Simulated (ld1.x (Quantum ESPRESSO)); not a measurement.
**Fe: generating and testing a TM potential**

Aim: build the potential from the settings below, then test how well it stands in for the atom: other configurations, scattering, ghost states and the plane-wave cutoff that it needs.

Program: ld1.x (Quantum ESPRESSO) 7.5. Reference atom: PBE, scalar-relativistic, spherical and spin-unpolarised. All values are calculated.

### 1 The atom and the settings

Typed settings, in words:

```
element                        : iron (Fe, Z = 26)
type                           : norm-conserving Troullier–Martins (Kleinman–Bylander form)
frozen core                    : [Ne]
valence charge                 : 16
reference configuration        : 3s2 3p6 3d6 4s1.5 4p0 (charge +0.5)
partial waves                  : 3p (bound): rc 0.75 bohr; 3d (bound): rc 1.60 bohr; 3s (bound): rc 1.10 bohr
occupied shells without a wave : 4s
local potential                : the s channel
core correction                : Bessel-smoothed model core, default radius (core density twice the valence density)
```

### 2 The generation run

Contents of Fe.in:

```
 &input
   title='Fe', zed=26., rel=1, dft='PBE', iswitch=3,
   config='[Ar] 3d6 4s1.5 4p0',
   nld=3, rlderiv=1.75, eminld=-9.0, emaxld=5.0, deld=0.04
 /
 &inputp
   pseudotype=2, tm=.true., lloc=0,
   nlcc=.true., new_core_ps=.true.,
   file_pseudopw='Fe.UPF', file_wfcaegen='ae.wfc', file_wfcncgen='nc.wfc', file_beta='beta', file_chi='chi'
 /
3
3P  2  1   6.00   0.00  0.75  0.75  0.0
3D  3  2   6.00   0.00  1.60  1.60  0.0
3S  1  0   2.00   0.00  1.10  1.10  0.0
 &test
   configts(1)='3s2 3p6 3d6 4s1.5 4p0'
 /
```

Run with:

```sh
$ ld1.x < Fe.in > Fe.out
```

What the program wrote to Fe.out (without the banner and most projector matrices):

```text
     Program LD1 v.7.5
     --------------------------- All-electron run ----------------------------

     Fe
     scalar relativistic calculation

     atomic number is 26.00
     dft =PBE   lsd =0 sic =0 latt =0  beta=0.20 tr2=1.0E-14
     Exchange-correlation= PBE
                           (   1   4   3   4   0   0   0)
     mesh =1191 r(mesh) = 101.18024 a.u. xmin = -7.00 dx = 0.01250
     1 Ry =  13.60569312 eV, c = 137.03599908

     n l     nl                  e(Ry)          e(Ha)          e(eV)
     1 0     1S 1( 2.00)      -514.7122      -257.3561     -7003.0163
     2 0     2S 1( 2.00)       -60.5434       -30.2717      -823.7350
     2 1     2P 1( 6.00)       -51.6306       -25.8153      -702.4695
     3 0     3S 1( 2.00)        -7.2092        -3.6046       -98.0861
     3 1     3P 1( 6.00)        -4.7126        -2.3563       -64.1185
     3 2     3D 1( 6.00)        -0.8486        -0.4243       -11.5462
     4 0     4S 1( 1.50)        -0.6387        -0.3193        -8.6899
     4 1     4P 1( 0.00)        -0.3070        -0.1535        -4.1771

     final scf error:  8.8E-15 reached in  28 iterations

     Etot =   -2544.646255 Ry,   -1272.323128 Ha,  -34621.676053 eV

     Ekin =    2575.096941 Ry,    1287.548471 Ha,   35035.978747 eV
     Encl =   -6077.433887 Ry,   -3038.716943 Ha,  -82687.700439 eV
     Eh   =    1068.600126 Ry,     534.300063 Ha,   14539.045379 eV
     Exc  =    -110.909435 Ry,     -55.454718 Ha,   -1508.999740 eV

     normalization and overlap integrals

     s(1S/1S) =  1.000000  <r> =   0.0585  <r2> =    0.0046  r(max) =   0.0385
     s(2S/2S) =  1.000000  <r> =   0.2669  <r2> =    0.0841  r(max) =   0.2213
     s(2P/2P) =  1.000000  <r> =   0.2355  <r2> =    0.0682  r(max) =   0.1790
     s(3S/3S) =  1.000000  <r> =   0.8108  <r2> =    0.7591  r(max) =   0.6990
     s(3P/3P) =  1.000000  <r> =   0.8579  <r2> =    0.8688  r(max) =   0.7167
     s(3D/3D) =  1.000000  <r> =   1.1268  <r2> =    1.7008  r(max) =   0.7078
     s(4S/4S) =  1.000000  <r> =   2.8351  <r2> =    9.2738  r(max) =   2.3500
     s(4P/4P) =  1.000000  <r> =   3.8032  <r2> =   16.9284  r(max) =   3.0174

     ------------------------ End of All-electron run ------------------------

     --------------------- Generating NC pseudopotential ---------------------

      Generating local pot.: lloc=0, matching radius rcloc =   1.1000

      Computing core charge for nlcc:

       r > 0.39 : true rho core
      Core charge pseudized with two Bessel functions
      Integrated core pseudo-charge :   8.54

      Wfc   3P  rcut= 0.753  Using Troullier-Martins method

      Wfc   3D  rcut= 1.595  Using Troullier-Martins method

     ------------------- End of pseudopotential generation -------------------

     [... the all-electron block is printed once more ...]


     Computing logarithmic derivative in   1.75185
     Computing logarithmic derivative in   1.75185
     Computing the partial wave expansion
       no projector for channel:   0
     R is outside the sphere for l=    1 j= 0.00
     R is outside the sphere for l=    2 j= 0.00

     ---------------------- Testing the pseudopotential ----------------------

     Fe
     scalar relativistic calculation

     atomic number is 26.00   valence charge is 16.00
     dft =PBE   lsd =0 sic =0 latt =0  beta=0.20 tr2=1.0E-14
     mesh =1191 r(mesh) = 101.18024 xmin = -7.00 dx = 0.01250

     n l     nl             e AE (Ry)        e PS (Ry)    De AE-PS (Ry)
     1 0     3S   1( 2.00)       -7.20920       -7.20922        0.00002
     2 1     3P   1( 6.00)       -4.71262       -4.71274        0.00012
     3 2     3D   1( 6.00)       -0.84863       -0.84863        0.00000
     2 0     4S   1( 1.50)       -0.63870       -0.66504        0.02635  !
     3 1     4P   1( 0.00)       -0.30701       -0.31067        0.00366

     eps = 3.2E-16  iter = 20

     Etot =   -2544.646255 Ry,   -1272.323128 Ha,  -34621.676053 eV
     Etotps =  -280.686069 Ry,    -140.343035 Ha,   -3818.928523 eV

     Ekin =     118.915800 Ry,      59.457900 Ha,    1617.931886 eV
     Encl =    -503.873961 Ry,    -251.936980 Ha,   -6855.554480 eV
     Ehrt =     202.705540 Ry,     101.352770 Ha,    2757.949374 eV
     Ecxc =     -63.880015 Ry,     -31.940008 Ha,    -869.131884 eV
     (Ecc =     -36.165436 Ry,     -18.082718 Ha,    -492.055827 eV)
     Epseu=     -34.553434 Ry,     -17.276717 Ha,    -470.123419 eV

     ---------------------- End of pseudopotential test ----------------------
```

Wall time 1.5 s (1 thread, shared host). (Generation and the later configuration tests together.)

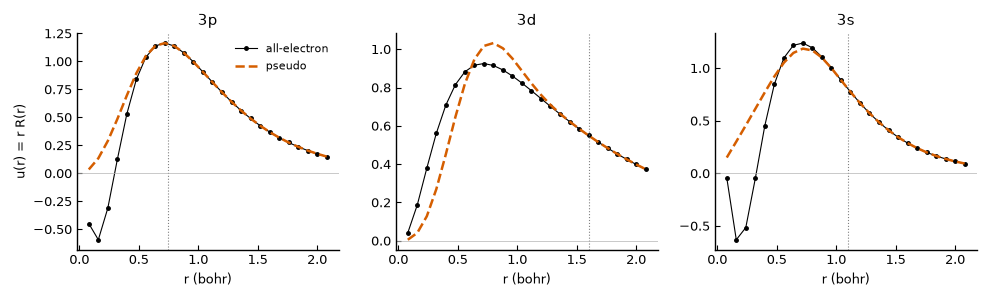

All-electron and pseudo partial waves (3p, 3d, 3s), with the matching radii dotted. The curves join 26 sampled radii, too few to resolve the innermost nodes.

### 3 Configuration tests

Contents of Fe.test.in:

```
 &input
   title='Fe', zed=26., rel=1, dft='PBE', iswitch=2,
   config='[Ar] 3d6 4s1.5 4p0'
 /
 &test
   file_pseudo='Fe.UPF', nconf=8,
   configts(1)='3s2 3p6 3d6 4s1.5 4p0',
   configts(2)='3s2 3p6 3d6 4s2 4p0',
   configts(3)='3s2 3p6 3d6 4s1 4p0',
   configts(4)='3s2 3p6 3d6 4s0 4p0',
   configts(5)='3s2 3p6 3d6 4s0 4p2',
   configts(6)='3s2 3p6 3d7 4s0 4p0',
   configts(7)='3s2 3p6 3d5 4s2 4p0',
   configts(8)='3s2 3p6 3d6.5 4s1.5 4p0'
 /
```

Run with:

```sh
$ ld1.x < Fe.test.in > Fe.test.out
```

Fe.test.out, the pseudopotential blocks:

```text
     ---------------------- Testing the pseudopotential ----------------------

     Fe
     scalar relativistic calculation

     atomic number is 26.00   valence charge is 16.00
     dft =PBE   lsd =0 sic =0 latt =0  beta=0.20 tr2=1.0E-14
     mesh =1191 r(mesh) = 101.18024 xmin = -7.00 dx = 0.01250

     n l     nl             e AE (Ry)        e PS (Ry)    De AE-PS (Ry)
     1 0     3S   1( 2.00)       -7.20920       -7.20922        0.00002
     2 1     3P   1( 6.00)       -4.71262       -4.71274        0.00012
     3 2     3D   1( 6.00)       -0.84863       -0.84863        0.00000
     2 0     4S   1( 1.50)       -0.63870       -0.66504        0.02635  !
     3 1     4P   1( 0.00)       -0.30701       -0.31067        0.00366

     eps = 1.6E-15  iter = 20

     Etot =   -2544.646255 Ry,   -1272.323128 Ha,  -34621.676053 eV
     Etotps =  -280.686069 Ry,    -140.343035 Ha,   -3818.928520 eV

     Ekin =     118.915800 Ry,      59.457900 Ha,    1617.931888 eV
     Encl =    -503.873960 Ry,    -251.936980 Ha,   -6855.554479 eV
     Ehrt =     202.705540 Ry,     101.352770 Ha,    2757.949373 eV
     Ecxc =     -63.880015 Ry,     -31.940008 Ha,    -869.131884 eV
     (Ecc =     -36.165436 Ry,     -18.082718 Ha,    -492.055827 eV)
     Epseu=     -34.553434 Ry,     -17.276717 Ha,    -470.123419 eV

     ---------------------- End of pseudopotential test ----------------------

     ---------------------- Testing the pseudopotential ----------------------

     Fe
     [...]
     n l     nl             e AE (Ry)        e PS (Ry)    De AE-PS (Ry)
     1 0     3S   1( 2.00)       -6.91016       -6.89725       -0.01291  !
     2 1     3P   1( 6.00)       -4.41305       -4.40072       -0.01234  !
     3 2     3D   1( 6.00)       -0.55159       -0.53944       -0.01215  !
     2 0     4S   1( 2.00)       -0.38894       -0.40015        0.01121  !
     3 1     4P   1( 0.00)       -0.09741       -0.08982       -0.00759  !

     eps = 4.3E-15  iter = 19

     Etot =   -2544.902313 Ry,   -1272.451157 Ha,  -34625.159902 eV
     Etotps =  -280.951421 Ry,    -140.475710 Ha,   -3822.538814 eV
     dEtot_ae =      -0.256058 Ry
     dEtot_ps =      -0.265352 Ry,   Delta E=       0.009293 Ry

     [...]
     ---------------------- End of pseudopotential test ----------------------

     ---------------------- Testing the pseudopotential ----------------------

     Fe
     [...]
     n l     nl             e AE (Ry)        e PS (Ry)    De AE-PS (Ry)
     1 0     3S   1( 2.00)       -7.53679       -7.55156        0.01477  !
     2 1     3P   1( 6.00)       -5.04068       -5.05491        0.01423  !
     3 2     3D   1( 6.00)       -1.17273       -1.18649        0.01376  !
     2 0     4S   1( 1.00)       -0.90612       -0.95038        0.04426  !
     3 1     4P   1( 0.00)       -0.53939       -0.55819        0.01880  !

     eps = 8.1E-15  iter = 22

     Etot =   -2544.260749 Ry,   -1272.130374 Ha,  -34616.430970 eV
     Etotps =  -280.282979 Ry,    -140.141489 Ha,   -3813.444198 eV
     dEtot_ae =       0.385507 Ry
     dEtot_ps =       0.403090 Ry,   Delta E=      -0.017584 Ry

     [...]
     ---------------------- End of pseudopotential test ----------------------

     ---------------------- Testing the pseudopotential ----------------------

     Fe
     [...]
     n l     nl             e AE (Ry)        e PS (Ry)    De AE-PS (Ry)
     1 0     3S   1( 2.00)       -8.26651       -8.31387        0.04735  !
     2 1     3P   1( 6.00)       -5.77068       -5.81586        0.04518  !
     3 2     3D   1( 6.00)       -1.89018       -1.93425        0.04407  !
     2 0     4S   1( 0.00)       -1.48462       -1.56886        0.08423  !
     3 1     4P   1( 0.00)       -1.05088       -1.10934        0.05846  !

     eps = 2.0E-15  iter = 19

     Etot =   -2543.069838 Ry,   -1271.534919 Ha,  -34600.227810 eV
     Etotps =  -279.028110 Ry,    -139.514055 Ha,   -3796.370835 eV
     dEtot_ae =       1.576417 Ry
     dEtot_ps =       1.657959 Ry,   Delta E=      -0.081543 Ry

     [...]
     ---------------------- End of pseudopotential test ----------------------

     ---------------------- Testing the pseudopotential ----------------------

     Fe
     [...]
     n l     nl             e AE (Ry)        e PS (Ry)    De AE-PS (Ry)
     1 0     3S   1( 2.00)       -7.14954       -7.15745        0.00791  !
     2 1     3P   1( 6.00)       -4.65294       -4.65960        0.00665  !
     3 2     3D   1( 6.00)       -0.78198       -0.78708        0.00510  !
     2 0     4S   1( 0.00)       -0.53031       -0.55487        0.02456  !
     3 1     4P   1( 2.00)       -0.20297       -0.19695       -0.00602  !

     eps = 4.1E-15  iter = 19

     Etot =   -2544.280874 Ry,   -1272.140437 Ha,  -34616.704793 eV
     Etotps =  -280.279846 Ry,    -140.139923 Ha,   -3813.401574 eV
     dEtot_ae =       0.365381 Ry
     dEtot_ps =       0.406223 Ry,   Delta E=      -0.040842 Ry

     [...]
     ---------------------- End of pseudopotential test ----------------------

     ---------------------- Testing the pseudopotential ----------------------

     Fe
     [...]
     n l     nl             e AE (Ry)        e PS (Ry)    De AE-PS (Ry)
     1 0     3S   1( 2.00)       -7.14181       -7.17605        0.03424  !
     2 1     3P   1( 6.00)       -4.65756       -4.68917        0.03161  !
     3 2     3D   1( 7.00)       -0.84460       -0.87715        0.03255  !
     2 0     4S   1( 0.00)       -0.79203       -0.84471        0.05269  !
     3 1     4P   1( 0.00)       -0.46057       -0.49296        0.03238  !

     eps = 1.8E-15  iter = 15

     Etot =   -2544.414572 Ry,   -1272.207286 Ha,  -34618.523850 eV
     Etotps =  -280.412169 Ry,    -140.206085 Ha,   -3815.201923 eV
     dEtot_ae =       0.231683 Ry
     dEtot_ps =       0.273900 Ry,   Delta E=      -0.042217 Ry

     [...]
     ---------------------- End of pseudopotential test ----------------------

     ---------------------- Testing the pseudopotential ----------------------

     Fe
     [...]
     n l     nl             e AE (Ry)        e PS (Ry)    De AE-PS (Ry)
     1 0     3S   1( 2.00)       -8.01781       -8.00034       -0.01747  !
     2 1     3P   1( 6.00)       -5.50615       -5.49105       -0.01509  !
     3 2     3D   1( 5.00)       -1.58249       -1.56315       -0.01934  !
     2 0     4S   1( 2.00)       -1.03275       -1.06797        0.03522  !
     3 1     4P   1( 0.00)       -0.62443       -0.62952        0.00508  !

     eps = 4.0E-15  iter = 17

     Etot =   -2543.858154 Ry,   -1271.929077 Ha,  -34610.953398 eV
     Etotps =  -279.921361 Ry,    -139.960681 Ha,   -3808.524137 eV
     dEtot_ae =       0.788101 Ry
     dEtot_ps =       0.764708 Ry,   Delta E=       0.023393 Ry

     [...]
     ---------------------- End of pseudopotential test ----------------------

     ---------------------- Testing the pseudopotential ----------------------

     Fe
     [...]
     n l     nl             e AE (Ry)        e PS (Ry)    De AE-PS (Ry)
     1 0     3S   1( 2.00)       -6.72872       -6.72494       -0.00377
     2 1     3P   1( 6.00)       -4.23729       -4.23303       -0.00426
     3 2     3D   1( 6.50)       -0.40285       -0.39938       -0.00348
     2 0     4S   1( 1.50)       -0.34832       -0.36199        0.01367  !
     3 1     4P   1( 0.00)       -0.07918       -0.07472       -0.00446

     eps = 6.1E-15  iter = 18

     Etot =   -2544.955774 Ry,   -1272.477887 Ha,  -34625.887277 eV
     Etotps =  -280.994857 Ry,    -140.497429 Ha,   -3823.129795 eV
     dEtot_ae =      -0.309519 Ry
     dEtot_ps =      -0.308788 Ry,   Delta E=      -0.000731 Ry

     [...]
     ---------------------- End of pseudopotential test ----------------------
```

The tests as a table, with energies relative to 3s2 3p6 3d6 4s1.5 4p0.

```csv
valence configuration,charge,ΔE all-electron (eV),error AE − PS (meV)
3s2 3p6 3d6 4s2 4p0,0,-3.484,+126
3s2 3p6 3d6 4s1 4p0,+1,5.245,-239
3s2 3p6 3d6 4s0 4p0,+2,21.448,-1109
3s2 3p6 3d6 4s0 4p2,0,4.971,-556
3s2 3p6 3d7 4s0 4p0,+1,3.152,-574
3s2 3p6 3d5 4s2 4p0,+1,10.723,+318
3s2 3p6 3d6.5 4s1.5 4p0,0,-4.211,-9.9
```

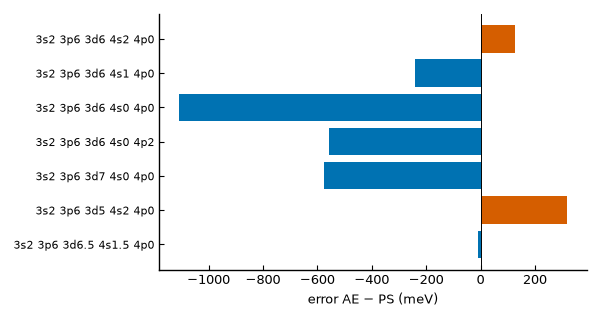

Error of the potential in each test configuration.

### 4 Scattering by logarithmic derivatives

Taken from the files of the generation run. The phase is arctan(r·u′/u) with u = r·R, unwrapped, with energies in Ry. A pole is an energy at which the radial function vanishes at the test radius. The pseudo phase is shifted by a multiple of π to meet the all-electron one at the reference energy. Levels narrower than the energy grid can be missing from the poles. The last column is the largest difference on the grid between −1 and +1 Ry.

```tsv
channel	radius (bohr)	reference (Ry)	poles AE	poles PS	window around the reference with phases within 0.05 rad (Ry)	largest difference near zero (rad)
s	1.75	-7.21	-7.00	-7.00	below -0.8	0.289
p	1.75	-4.71	-4.38	-4.38	below 1.0	0.038
d	1.75	-0.85	-0.13	-0.12	below 2.8	0.007
```

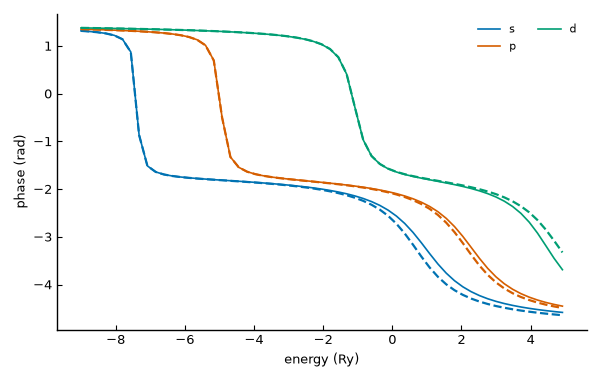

Phases by channel: all-electron solid, pseudo dashed.

### 5 Cutoff and ghost test in a Bessel basis

A separate test, outside the generator: the pseudo-atom's Hamiltonian at the reference potential is diagonalised in spherical Bessel functions j_l(qr) that vanish at 20 bohr, with q² up to the cutoff.

All-electron valence levels (Ry): 3p -4.7126, 4p -0.3070, 3d -0.8486, 3s -7.2092, 4s -0.6387. The lowest levels of each channel (Ry) by cutoff; the last column sums, over occupied levels, occupation times the distance from the level at 400 Ry. A positive value at high cutoff is not a bound level.

| cutoff (Ry) | p #1 | p #2 | d #1 | s #1 | s #2 | f #1 | Σ f·Δε (mRy) |
| --- | --- | --- | --- | --- | --- | --- | --- |
| 8 | -1.9094 | -0.1727 | -0.0646 | -6.4465 | -0.5500 | 0.0334 | 23221.3 |
| 18 | -3.6171 | -0.2501 | -0.0825 | -6.9802 | -0.6496 | 0.0334 | 11651.4 |
| 35 | -4.5778 | -0.2995 | -0.2212 | -7.0615 | -0.6543 | 0.0334 | 4885.0 |
| 55 | -4.6921 | -0.3090 | -0.6722 | -7.1860 | -0.6621 | 0.0334 | 1232.8 |
| 80 | -4.6960 | -0.3094 | -0.8347 | -7.1998 | -0.6645 | 0.0334 | 202.9 |
| 120 | -4.7092 | -0.3103 | -0.8483 | -7.2061 | -0.6647 | 0.0334 | 29.4 |
| 160 | -4.7122 | -0.3106 | -0.8485 | -7.2089 | -0.6650 | 0.0334 | 4.2 |
| 200 | -4.7123 | -0.3106 | -0.8486 | -7.2090 | -0.6650 | 0.0334 | 2.8 |
| 260 | -4.7126 | -0.3107 | -0.8486 | -7.2092 | -0.6650 | 0.0334 | 0.6 |
| 350 | -4.7127 | -0.3107 | -0.8486 | -7.2092 | -0.6650 | 0.0334 | 0.0 |
| 400 | -4.7127 | -0.3107 | -0.8486 | -7.2092 | -0.6650 | 0.0334 | 0.0 |

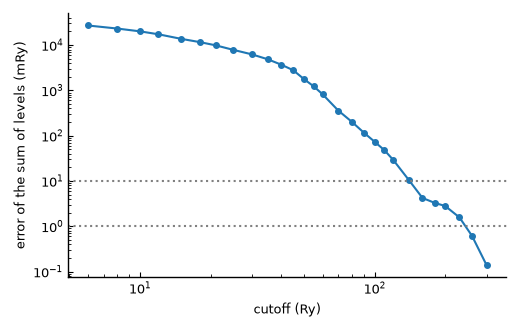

Occupation-weighted error of the valence levels against the cutoff; the dotted lines mark 10 and 1 mRy.

The sum stays within 10 mRy from 160 Ry and within 1 mRy from 260 Ry. The sum leaves out empty levels, which can need more. Ghost test: no level below the all-electron spectrum of its channel (p, d, s, f tested).

### 6 Results

| quantity | value |
| --- | --- |
| cutoffs for 10 and 1 mRy, occupied levels | 160 Ry and 260 Ry |
| bound ghosts | none found |
| largest miss of a reference level | 359 meV (4s) |
| largest test error (AE − PS) | -1109 meV, for 3s2 3p6 3d6 4s0 4p0 |
| largest phase difference near zero energy, channels read | 0.289 rad |

Already in the reference configuration the 4s level is off by 359 meV; it has no partial wave or projector of its own. The worst unpolarised test, 3s2 3p6 3d6 4s0 4p0, is off by 1109 meV on 21.4 eV; by total energies transferability rates as poor. The potential is very hard: the looser tolerance needs 160 Ry. No bound ghost shows below the valence levels. Near zero energy the largest phase difference among the channels read is 0.29 rad, in the s channel. These are tests on the free atom; a crystal test is still owed.
